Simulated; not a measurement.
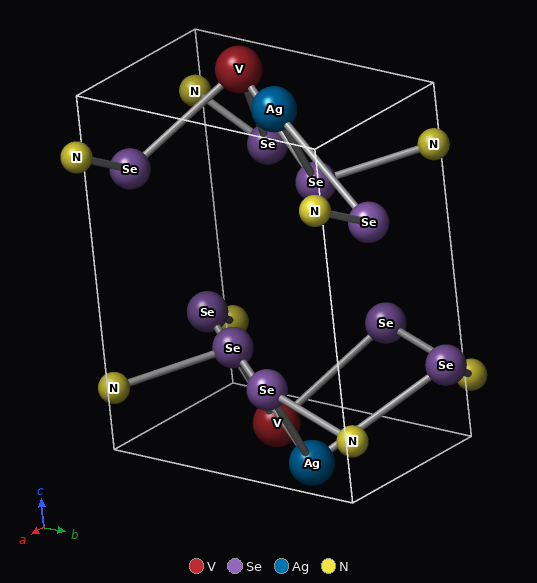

An orthographic ball-and-stick view of the structure, slightly off an axis. The simulation cell is outlined; an atom on or near a face, edge or corner is repeated at each equivalent position.

```xyz
10
Lattice="6.1479 0.0000 0.0000 3.0740 -5.3431 0.0000 1.9591 0.0000 -6.4808" Properties=species:S:1:pos:R:3 pbc="T T T"
V     3.0740   -1.8487    0.0000
Se    5.8576   -3.5233   -4.7971
Se    8.3974   -3.5233   -1.6837
Ag    6.1479   -3.5479    0.0000
Se    6.0581   -0.2543   -4.8502
Se    2.0490   -0.2543   -1.6306
N     5.0248   -5.3431   -5.4141
N     9.2302   -5.3431   -1.0667
Se    4.9550   -1.7173   -1.6507
Se    3.1521   -1.7173   -4.8302
```

The numbers come from DFT, PAW plane waves, r2SCAN, using 500 eV cutoff, a 5×5×4 mesh of k-points, Fermi-Dirac smearing of 0.1 eV, no spin polarisation.

Question: Give the Bader charge of each element.

Answer: V +1.42 e; Ag +0.39 e; Se -0.12 to -0.09 e; N -0.58 e.

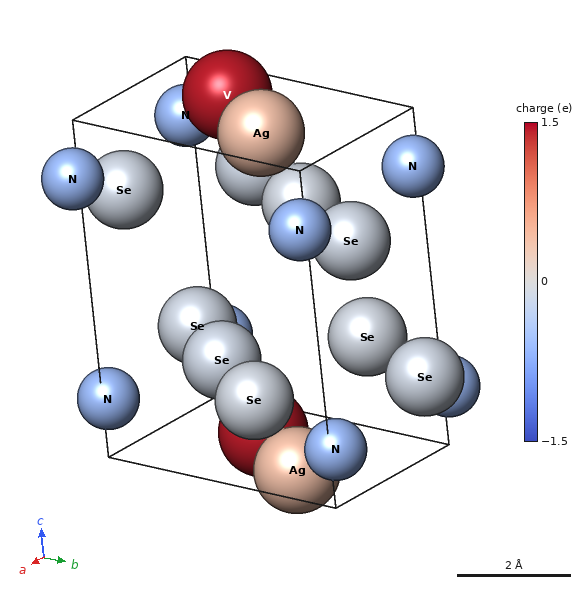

The atoms coloured by those charges.

The structure is a generated cell, made by putting these elements into a known structure type (the compound may or may not exist in this form); no relaxation was done. It went into a calculation with the program.

At this level of theory the cell isn't at rest (stretched, at -6 GPa and force components up to 1.3 eV/Å), so its distances can differ from those at equilibrium, the more so the softer the solid.

Timing: the run behind this (10 atoms in its input) took 6.3 min (wall time) on one thread (processor not recorded). The program was a development build.
